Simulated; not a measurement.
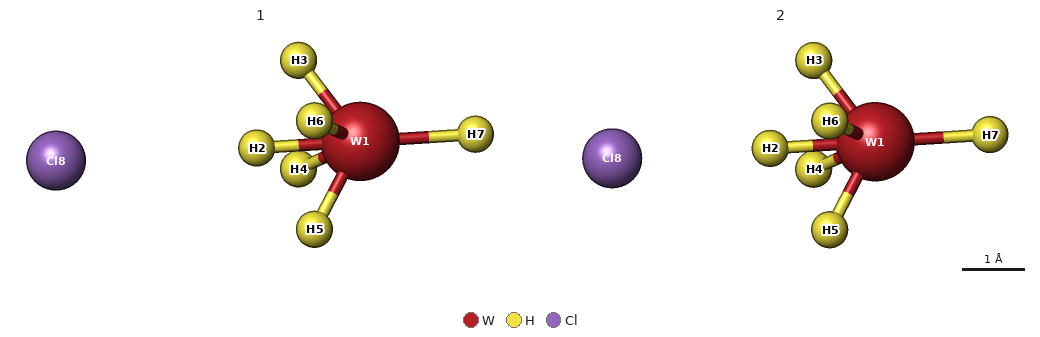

Two geometries of WH₆Cl (multiplicity 2), drawn at one scale. One is the start of a relaxation, the other its converged end. A ball-and-stick model, seen at a tilt.

Level of theory: UHF/def2-SVP. Settings: collinear spin; force threshold 0.03 eV/Å; at most 50 steps.

> Which of the two is the end point?

Structure 1 is the relaxed one. The run was meant to prepare an end point of a later path (reaction) calculation, from a guessed geometry; whether the relaxed structure still is that end point isn't judged here. Cl8 moves most after the best rigid fit: 0.59 Å. By element the largest moves are Cl 0.59 Å, H 0.11 Å, W 0.08 Å. Some distances before and after: W1–H2 1.710 → 1.686 Å, W1–H7 1.869 → 1.876 Å. After 6 geometry steps the energy has fallen by 0.029 eV. The largest force component goes from 0.41 to 0.013 eV/Å. The run took 36 s on 1 thread of Arm Neoverse V2, on a shared host, peak memory 0.18 GiB.

Limits of the set-up: the start holds two separate molecules, 2.6 Å apart at their closest, whose relative position is a soft coordinate and is computed without a dispersion correction; Hartree-Fock leaves out electron correlation.
